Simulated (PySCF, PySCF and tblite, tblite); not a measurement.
# C₅H₈O: conformers and averaged spectra

Aim: find the conformers of C₅H₈O (`C#C[C@H](C)CO`), weigh them, and average their properties.

Computed with tblite 0.8.0 (tight binding) and PySCF 2.14.0 (DFT, with response routines of our own); each step states its level. Atoms count from 0 throughout.

## Step 1: The starting structure

14 atoms, charge 0, multiplicity 1; geometry from: MMFF94s geometry.

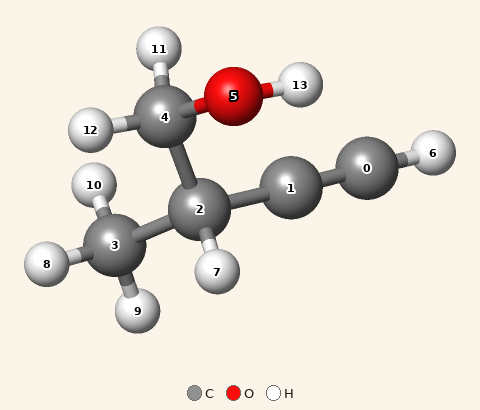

The starting geometry (carbon grey, oxygen red, hydrogen white), atoms numbered.

## Step 2: GFN2-xTB relaxation, conformer 1

The job: settings as JSON, then the geometry in Å.

```
{"job": {"xc": "GFN2-xTB", "basis": "xTB", "kind": "relax"}, "charge": 0, "multiplicity": 1}
C      1.853000     1.428100     0.857300
C      0.951800     0.865300     0.274500
C     -0.126600     0.156900    -0.424600
C     -1.482600     0.771200    -0.040800
C     -0.109000    -1.344900    -0.110300
O      1.015300    -1.975100    -0.724300
H      2.630400     1.945800     1.362400
H      0.020800     0.307000    -1.501300
H     -2.294900     0.279200    -0.577500
H     -1.517500     1.834400    -0.254000
H     -1.677600     0.644100     1.038700
H     -0.079000    -1.542300     0.961700
H     -1.004600    -1.832200    -0.512100
H      1.820100    -1.537800    -0.371800
```

On the command line:

```
OMP_NUM_THREADS=1 python ens_run.py task.json out
```

This one command runs the whole study; its stages follow in the order run.

Standard output:

```text
step      E/eV     max force
  0    -510.71396    1.203
  1    -510.71591    3.017
  2    -510.75179    0.593
  3    -510.75919    0.317
  4    -510.76371    0.189
  5    -510.76918    0.199
  6    -510.77024    0.090
  7    -510.77126    0.090
  8    -510.77184    0.080
  9    -510.77234    0.056
 10    -510.77266    0.048
 11    -510.77300    0.060
 12    -510.77338    0.080
 13    -510.77376    0.072
 14    -510.77406    0.043
 15    -510.77431    0.045
 16    -510.77461    0.053
 17    -510.77496    0.058
 18    -510.77530    0.043
 19    -510.77558    0.045
 20    -510.77583    0.047
 21    -510.77615    0.059
 22    -510.77652    0.052
 23    -510.77684    0.042
 24    -510.77702    0.031
 25    -510.77702    0.031
 26    -510.77708    0.025
 27    -510.77710    0.147
 28    -510.77723    0.025
 29    -510.77726    0.019
 30    -510.77740    0.020
 31    -510.77753    0.030
 32    -510.77764    0.025
 33    -510.77774    0.024
 34    -510.77788    0.025
 35    -510.77806    0.029
 36    -510.77824    0.027
 37    -510.77837    0.024
 38    -510.77846    0.027
 39    -510.77855    0.027
 40    -510.77861    0.021
 41    -510.77867    0.020
 42    -510.77872    0.019
 43    -510.77881    0.028
 44    -510.77891    0.029
 45    -510.77902    0.027
 46    -510.77910    0.031
 47    -510.77918    0.029
 48    -510.77932    0.032
 49    -510.77951    0.039
 50    -510.77970    0.036
 51    -510.77981    0.021
 52    -510.77986    0.020
 53    -510.77991    0.020
 54    -510.77995    0.018
 55    -510.77998    0.012
 56    -510.78000    0.012
 57    -510.78003    0.017
 58    -510.78005    0.016
 59    -510.78007    0.011
 60    -510.78009    0.011
 61    -510.78011    0.012
 62    -510.78013    0.014
 63    -510.78016    0.014
 64    -510.78018    0.010
 65    -510.78019    0.007
 66    -510.78020    0.007
 67    -510.78020    0.008
 68    -510.78021    0.005
 69    -510.78021    0.004
 70    -510.78021    0.004
```

Hardware: 1 thread of Arm Neoverse V1, shared host.

Gain 0.066 eV; displacement 0.10 Å root mean square.

GFN2-xTB relaxation, conformer 2:

The job: settings as JSON, then the geometry in Å.

```
{"job": {"xc": "GFN2-xTB", "basis": "xTB", "kind": "relax"}, "charge": 0, "multiplicity": 1}
C      2.334800    -0.763100     0.605500
C      1.325400    -0.344000     0.066500
C      0.115500     0.156300    -0.577300
C     -0.266300     1.536700    -0.022600
C     -1.046800    -0.849500    -0.432900
O     -1.524300    -0.953800     0.897500
H      3.214200    -1.118000     1.070700
H      0.326200     0.280800    -1.646400
H     -1.166700     1.911400    -0.492000
H      0.534900     2.251900    -0.183100
H     -0.444300     1.488400     1.065300
H     -1.897000    -0.535500    -1.056400
H     -0.749800    -1.845300    -0.765400
H     -0.756400    -1.217000     1.448500
```

Standard output:

```text
step      E/eV     max force
  0    -510.69371    2.070
  1    -510.61911    5.658
  2    -510.73358    0.391
  3    -510.73862    0.229
  4    -510.74741    0.284
  5    -510.75127    0.198
  6    -510.75307    0.091
  7    -510.75420    0.105
  8    -510.75529    0.118
  9    -510.75613    0.094
 10    -510.75660    0.042
 11    -510.75687    0.045
 12    -510.75718    0.060
 13    -510.75760    0.076
 14    -510.75807    0.073
 15    -510.75850    0.054
 16    -510.75893    0.064
 17    -510.75948    0.076
 18    -510.76024    0.088
 19    -510.76113    0.089
 20    -510.76208    0.084
 21    -510.76310    0.083
 22    -510.76425    0.109
 23    -510.76541    0.111
 24    -510.76626    0.064
 25    -510.76675    0.054
 26    -510.76714    0.065
 27    -510.76752    0.057
 28    -510.76785    0.040
 29    -510.76785    0.040
 30    -510.76799    0.032
 31    -510.76818    0.105
 32    -510.76817    0.169
 33    -510.76834    0.033
 34    -510.76844    0.027
 35    -510.76870    0.103
 36    -510.76891    0.104
 37    -510.76911    0.051
 38    -510.76925    0.028
 39    -510.76939    0.060
 40    -510.76954    0.070
 41    -510.76967    0.043
 42    -510.76978    0.027
 43    -510.76988    0.046
 44    -510.76999    0.059
 45    -510.77008    0.042
 46    -510.77013    0.017
 47    -510.77018    0.025
 48    -510.77023    0.041
 49    -510.77030    0.045
 50    -510.77037    0.028
 51    -510.77044    0.023
 52    -510.77049    0.026
 53    -510.77056    0.036
 54    -510.77065    0.032
 55    -510.77072    0.022
 56    -510.77077    0.016
 57    -510.77081    0.023
 58    -510.77085    0.025
 59    -510.77090    0.021
 60    -510.77092    0.010
 61    -510.77094    0.011
 62    -510.77095    0.011
 63    -510.77096    0.013
 64    -510.77099    0.015
 65    -510.77102    0.014
 66    -510.77105    0.016
 67    -510.77108    0.016
 68    -510.77111    0.015
 69    -510.77114    0.013
 70    -510.77116    0.012
 71    -510.77118    0.012
 72    -510.77119    0.011
 73    -510.77121    0.008
 74    -510.77121    0.005
 75    -510.77122    0.005
 76    -510.77122    0.005
 77    -510.77123    0.005
 78    -510.77123    0.003
```

Relaxing gained 0.078 eV and moved the atoms by 0.13 Å on average (rms).

**GFN2-xTB relaxation, conformer 3**

The job: settings as JSON, then the geometry in Å.

```
{"job": {"xc": "GFN2-xTB", "basis": "xTB", "kind": "relax"}, "charge": 0, "multiplicity": 1}
C     -2.151200     1.329600     0.936300
C     -1.231300     0.826400     0.370100
C     -0.071300     0.193400    -0.305600
C     -0.441500    -1.209300    -0.774900
C      1.153500     0.187700     0.609400
O      2.306400    -0.264100    -0.099600
H     -2.989500     1.786300     1.427100
H      0.160900     0.786000    -1.203400
H     -0.670100    -1.868500     0.086900
H      0.379400    -1.675000    -1.319300
H     -1.322000    -1.205400    -1.423700
H      1.363800     1.189400     0.990900
H      0.998900    -0.467300     1.475200
H      2.513400     0.390300    -0.791500
```

Standard output:

```text
step      E/eV     max force
  0    -510.66444    1.466
  1    -510.65024    3.787
  2    -510.71332    0.324
  3    -510.71983    0.266
  4    -510.72915    0.295
  5    -510.73335    0.146
  6    -510.73542    0.109
  7    -510.73688    0.097
  8    -510.73818    0.109
  9    -510.73917    0.089
 10    -510.73979    0.059
 11    -510.74022    0.062
 12    -510.74058    0.046
 13    -510.74086    0.037
 14    -510.74086    0.037
 15    -510.74097    0.029
 16    -510.74108    0.099
 17    -510.74114    0.121
 18    -510.74126    0.040
 19    -510.74140    0.033
 20    -510.74152    0.058
 21    -510.74165    0.049
 22    -510.74182    0.047
 23    -510.74202    0.044
 24    -510.74223    0.045
 25    -510.74241    0.046
 26    -510.74257    0.043
 27    -510.74271    0.030
 28    -510.74283    0.029
 29    -510.74294    0.025
 30    -510.74302    0.026
 31    -510.74309    0.023
 32    -510.74313    0.021
 33    -510.74319    0.023
 34    -510.74330    0.032
 35    -510.74349    0.048
 36    -510.74372    0.049
 37    -510.74391    0.031
 38    -510.74402    0.020
 39    -510.74410    0.023
 40    -510.74418    0.027
 41    -510.74425    0.019
 42    -510.74430    0.014
 43    -510.74432    0.014
 44    -510.74434    0.013
 45    -510.74436    0.010
 46    -510.74437    0.005
 47    -510.74438    0.005
 48    -510.74438    0.005
 49    -510.74438    0.006
 50    -510.74439    0.005
 51    -510.74439    0.006
 52    -510.74440    0.006
 53    -510.74440    0.005
 54    -510.74440    0.005
 55    -510.74441    0.003
```

Hardware: 1 thread of Arm Neoverse V1, shared host.

Gain 0.080 eV; displacement 0.07 Å root mean square.

## Step 3: GFN2-xTB relaxation, conformer 4

The job: settings as JSON, then the geometry in Å.

```
{"job": {"xc": "GFN2-xTB", "basis": "xTB", "kind": "relax"}, "charge": 0, "multiplicity": 1}
C      2.487700    -0.751900     0.631100
C      1.465300    -0.427800     0.052600
C      0.241800    -0.046700    -0.639400
C     -0.092800     1.432100    -0.368200
C     -0.925000    -0.970100    -0.230500
O     -2.106800    -0.699400    -0.995600
H      3.376800    -1.026900     1.130800
H      0.397200    -0.135400    -1.720000
H     -0.954700     1.754900    -0.936700
H      0.747300     2.069600    -0.624300
H     -0.310500     1.586400     0.700800
H     -0.658100    -2.017700    -0.420500
H     -1.168800    -0.876600     0.838200
H     -2.500000     0.109000    -0.635100
```

Standard output:

```text
step      E/eV     max force
  0    -510.66363    2.078
  1    -510.58723    5.756
  2    -510.70548    0.337
  3    -510.71009    0.209
  4    -510.72113    0.244
  5    -510.72334    0.155
  6    -510.72551    0.095
  7    -510.72663    0.092
  8    -510.72795    0.104
  9    -510.72889    0.106
 10    -510.72994    0.091
 11    -510.73089    0.099
 12    -510.73174    0.102
 13    -510.73238    0.071
 14    -510.73298    0.074
 15    -510.73363    0.085
 16    -510.73421    0.057
 17    -510.73462    0.053
 18    -510.73492    0.051
 19    -510.73521    0.056
 20    -510.73554    0.054
 21    -510.73580    0.042
 22    -510.73596    0.025
 23    -510.73596    0.025
 24    -510.73601    0.020
 25    -510.73609    0.053
 26    -510.73607    0.105
 27    -510.73612    0.011
 28    -510.73614    0.010
 29    -510.73618    0.034
 30    -510.73620    0.025
 31    -510.73621    0.012
 32    -510.73623    0.016
 33    -510.73624    0.027
 34    -510.73626    0.023
 35    -510.73629    0.016
 36    -510.73631    0.014
 37    -510.73633    0.022
 38    -510.73635    0.019
 39    -510.73636    0.009
 40    -510.73638    0.010
 41    -510.73639    0.021
 42    -510.73641    0.024
 43    -510.73643    0.016
 44    -510.73644    0.009
 45    -510.73646    0.019
 46    -510.73648    0.028
 47    -510.73650    0.024
 48    -510.73652    0.011
 49    -510.73654    0.013
 50    -510.73657    0.026
 51    -510.73659    0.032
 52    -510.73662    0.025
 53    -510.73664    0.014
 54    -510.73666    0.012
 55    -510.73667    0.017
 56    -510.73668    0.014
 57    -510.73669    0.010
 58    -510.73670    0.010
 59    -510.73671    0.011
 60    -510.73671    0.011
 61    -510.73672    0.006
 62    -510.73672    0.006
 63    -510.73673    0.009
 64    -510.73673    0.013
 65    -510.73674    0.011
 66    -510.73674    0.005
 67    -510.73674    0.007
 68    -510.73675    0.012
 69    -510.73676    0.014
 70    -510.73676    0.010
 71    -510.73677    0.005
 72    -510.73677    0.005
 73    -510.73677    0.006
 74    -510.73677    0.005
 75    -510.73677    0.002
```

The energy fell by 0.073 eV, and the atoms moved 0.07 Å (root mean square).

GFN2-xTB relaxation, conformer 5:

The job: settings as JSON, then the geometry in Å.

```
{"job": {"xc": "GFN2-xTB", "basis": "xTB", "kind": "relax"}, "charge": 0, "multiplicity": 1}
C      2.188300    -0.574800    -1.538300
C      1.193600    -0.147600    -0.996200
C      0.001100     0.365200    -0.309200
C      0.379800     1.130800     0.951300
C     -0.985200    -0.776600    -0.000100
O     -2.210300    -0.264800     0.516700
H      3.052800    -0.936800    -2.030500
H     -0.502400     1.088800    -0.973300
H     -0.493300     1.558200     1.445400
H      1.072400     1.937800     0.737600
H      0.868800     0.459800     1.680900
H     -1.223100    -1.337500    -0.918500
H     -0.563500    -1.473900     0.730400
H     -2.779700    -1.029300     0.681600
```

Standard output:

```text
step      E/eV     max force
  0    -510.62632    1.234
  1    -510.62170    2.915
  2    -510.65524    0.398
  3    -510.66303    0.404
  4    -510.67751    0.297
  5    -510.68593    0.213
  6    -510.68781    0.093
  7    -510.68889    0.091
  8    -510.68982    0.122
  9    -510.69062    0.084
 10    -510.69108    0.058
 11    -510.69143    0.054
 12    -510.69182    0.080
 13    -510.69220    0.074
 14    -510.69246    0.039
 15    -510.69246    0.039
 16    -510.69255    0.033
 17    -510.69270    0.064
 18    -510.69270    0.156
 19    -510.69284    0.029
 20    -510.69291    0.032
 21    -510.69301    0.060
 22    -510.69311    0.053
 23    -510.69323    0.026
 24    -510.69334    0.027
 25    -510.69344    0.040
 26    -510.69356    0.039
 27    -510.69369    0.027
 28    -510.69382    0.028
 29    -510.69390    0.027
 30    -510.69397    0.027
 31    -510.69404    0.021
 32    -510.69411    0.024
 33    -510.69417    0.026
 34    -510.69422    0.025
 35    -510.69426    0.021
 36    -510.69431    0.021
 37    -510.69437    0.022
 38    -510.69442    0.020
 39    -510.69448    0.023
 40    -510.69456    0.025
 41    -510.69463    0.021
 42    -510.69470    0.024
 43    -510.69474    0.021
 44    -510.69477    0.013
 45    -510.69479    0.012
 46    -510.69480    0.010
 47    -510.69481    0.008
 48    -510.69482    0.009
 49    -510.69484    0.012
 50    -510.69485    0.011
 51    -510.69486    0.009
 52    -510.69487    0.008
 53    -510.69488    0.008
 54    -510.69489    0.013
 55    -510.69492    0.015
 56    -510.69494    0.013
 57    -510.69496    0.008
 58    -510.69497    0.007
 59    -510.69497    0.006
 60    -510.69498    0.005
 61    -510.69498    0.005
 62    -510.69498    0.004
```

Hardware: 1 thread of Arm Neoverse V1, shared host.

Gain 0.069 eV; displacement 0.06 Å root mean square.

## Step 4: Shieldings, conformer 1: PBE0/pcSseg-1

The job: settings as JSON, then the geometry in Å.

```
{"job": {"xc": "PBE0", "basis": "pcSseg-1", "kind": "nmr", "pop": true}, "charge": 0, "multiplicity": 1}
C      1.859868     1.347955     0.807371
C      0.935264     0.854966     0.228598
C     -0.160260     0.180031    -0.446247
C     -1.502687     0.768247    -0.010408
C     -0.088773    -1.327097    -0.133337
O      1.087999    -1.925643    -0.613690
H      2.655582     1.816349     1.305367
H     -0.033087     0.312191    -1.527725
H     -2.316838     0.278223    -0.539299
H     -1.535980     1.833505    -0.226572
H     -1.647001     0.628270     1.058969
H     -0.184129    -1.475543     0.953299
H     -0.911584    -1.847274    -0.629861
H      1.840949    -1.444653    -0.248632
```

Standard output:

```text
coarse grid: 11480 points
cycle   1  E = -270.0066170015  dE =  7.036e-01  |g| = 6.601e-01  |ddm| = 3.324e+00
cycle   2  E = -269.9622836855  dE =  4.433e-02  |g| = 8.465e-01  |ddm| = 1.338e+00
cycle   3  E = -270.0915725257  dE = -1.293e-01  |g| = 9.784e-02  |ddm| = 7.990e-01
cycle   4  E = -270.0933049593  dE = -1.732e-03  |g| = 3.679e-02  |ddm| = 1.090e-01
cycle   5  E = -270.0935268313  dE = -2.219e-04  |g| = 2.204e-02  |ddm| = 4.099e-02
cycle   6  E = -270.0936410648  dE = -1.142e-04  |g| = 3.964e-03  |ddm| = 1.696e-02
cycle   7  E = -270.0936447177  dE = -3.653e-06  |g| = 7.356e-04  |ddm| = 3.017e-03
final grid: 110224 points
cycle   8  E = -270.1417003119  dE = -3.121e-05  |g| = 9.473e-03  |ddm| = 3.707e-02
cycle   9  E = -270.1416858110  dE =  1.450e-05  |g| = 1.286e-02  |ddm| = 1.759e-02
cycle  10  E = -270.1417189406  dE = -3.313e-05  |g| = 1.707e-03  |ddm| = 1.069e-02
cycle  11  E = -270.1417195501  dE = -6.095e-07  |g| = 4.859e-04  |ddm| = 1.379e-03
cycle  12  E = -270.1417196014  dE = -5.131e-08  |g| = 1.618e-04  |ddm| = 4.616e-04
cycle  13  E = -270.1417196074  dE = -5.962e-09  |g| = 2.577e-05  |ddm| = 1.344e-04
cycle  14  E = -270.1417196076  dE = -1.489e-10  |g| = 7.508e-06  |ddm| = 3.217e-05
converged SCF energy = -270.1417196076

GIAO shielding tensors (ppm)
atom      isotropic    diamagn.    paramagn.     s11        s22        s33       span
  0 C      109.904     257.957    -148.053     35.242     42.528    251.943    216.702
  1 C       94.220     265.756    -171.536     -7.492     -4.964    295.115    302.606
  2 C      154.296     244.008     -89.712    143.378    154.672    164.839     21.461
  3 C      168.297     246.502     -78.205    153.557    162.453    188.883     35.326
  4 C      113.878     243.474    -129.596     86.183    108.256    147.196     61.013
  5 O      296.739     388.027     -91.288    275.424    290.877    323.916     48.493
  6 H       30.165      34.313      -4.148     24.803     25.086     40.608     15.805
  7 H       29.090      29.257      -0.167     25.603     27.529     34.138      8.534
  8 H       30.807      29.315       1.492     26.199     28.296     37.925     11.726
  9 H       30.273      28.631       1.642     25.969     28.152     36.698     10.730
 10 H       30.721      29.516       1.205     27.162     28.983     36.018      8.855
 11 H       28.023      29.904      -1.881     23.483     28.585     32.001      8.518
 12 H       27.994      29.247      -1.253     23.356     29.055     31.571      8.215
 13 H       30.251      32.094      -1.843     20.611     29.706     40.436     19.826
```

Run time: 13 s. Hardware: 1 thread of Arm Neoverse V1, shared host.

This run: HOMO -7.67 eV, LUMO 0.95 eV; dipole 1.51 D.

## Step 5: Shieldings, conformer 2: PBE0/pcSseg-1

The job: settings as JSON, then the geometry in Å.

```
{"job": {"xc": "PBE0", "basis": "pcSseg-1", "kind": "nmr", "pop": false}, "charge": 0, "multiplicity": 1}
C      2.235125    -0.765381     0.657999
C      1.299925    -0.324380     0.054626
C      0.106515     0.174406    -0.607395
C     -0.271500     1.550996    -0.055424
C     -1.040381    -0.836625    -0.401864
O     -1.353643    -1.040301     0.951596
H      3.084379    -1.131219     1.153543
H      0.308109     0.249211    -1.682525
H     -1.105134     1.961933    -0.620252
H      0.572062     2.234181    -0.122888
H     -0.568813     1.462886     0.987165
H     -1.954280    -0.457406    -0.865569
H     -0.771324    -1.790199    -0.882556
H     -0.541717    -1.288575     1.411378
```

Standard output:

```text
coarse grid: 11480 points
cycle   1  E = -270.0054081547  dE =  7.059e-01  |g| = 6.631e-01  |ddm| = 3.319e+00
cycle   2  E = -269.9542794932  dE =  5.113e-02  |g| = 8.667e-01  |ddm| = 1.390e+00
cycle   3  E = -270.0914809867  dE = -1.372e-01  |g| = 9.823e-02  |ddm| = 8.583e-01
cycle   4  E = -270.0932234350  dE = -1.742e-03  |g| = 3.687e-02  |ddm| = 1.121e-01
cycle   5  E = -270.0934432153  dE = -2.198e-04  |g| = 2.235e-02  |ddm| = 4.118e-02
cycle   6  E = -270.0935597817  dE = -1.166e-04  |g| = 4.329e-03  |ddm| = 1.737e-02
cycle   7  E = -270.0935641987  dE = -4.417e-06  |g| = 6.775e-04  |ddm| = 3.597e-03
final grid: 110224 points
cycle   8  E = -270.1419671279  dE = -3.162e-05  |g| = 9.338e-03  |ddm| = 3.537e-02
cycle   9  E = -270.1419544492  dE =  1.268e-05  |g| = 1.245e-02  |ddm| = 1.689e-02
cycle  10  E = -270.1419853538  dE = -3.090e-05  |g| = 1.619e-03  |ddm| = 1.001e-02
cycle  11  E = -270.1419858982  dE = -5.444e-07  |g| = 4.608e-04  |ddm| = 1.354e-03
cycle  12  E = -270.1419859429  dE = -4.465e-08  |g| = 1.756e-04  |ddm| = 4.328e-04
cycle  13  E = -270.1419859499  dE = -7.019e-09  |g| = 2.740e-05  |ddm| = 1.487e-04
cycle  14  E = -270.1419859501  dE = -1.630e-10  |g| = 8.029e-06  |ddm| = 3.330e-05
converged SCF energy = -270.1419859501

GIAO shielding tensors (ppm)
atom      isotropic    diamagn.    paramagn.     s11        s22        s33       span
  0 C      109.556     257.984    -148.428     32.438     44.275    251.954    219.517
  1 C       95.165     265.923    -170.758    -13.222      3.421    295.298    308.520
  2 C      155.320     244.852     -89.533    145.675    158.420    161.864     16.189
  3 C      167.704     246.353     -78.648    147.074    166.996    189.043     41.969
  4 C      117.207     241.897    -124.690     97.066    114.923    139.633     42.568
  5 O      316.829     389.663     -72.834    283.757    295.900    370.829     87.072
  6 H       30.167      34.235      -4.068     24.754     25.066     40.681     15.927
  7 H       29.240      29.196       0.044     25.094     27.372     35.255     10.161
  8 H       30.814      29.330       1.484     26.405     27.785     38.251     11.846
  9 H       30.438      28.954       1.484     25.858     28.839     36.617     10.759
 10 H       29.782      29.421       0.361     25.716     29.685     33.944      8.227
 11 H       28.192      28.914      -0.722     24.322     27.306     32.948      8.625
 12 H       27.611      28.909      -1.297     22.761     26.943     33.130     10.369
 13 H       30.578      32.433      -1.855     20.436     29.438     41.858     21.422
```

It took 12 s on 1 thread of Arm Neoverse V1, shared host.

In short: HOMO -7.72 eV, LUMO 0.93 eV; dipole 1.32 D.

[end of part 1 of 4]
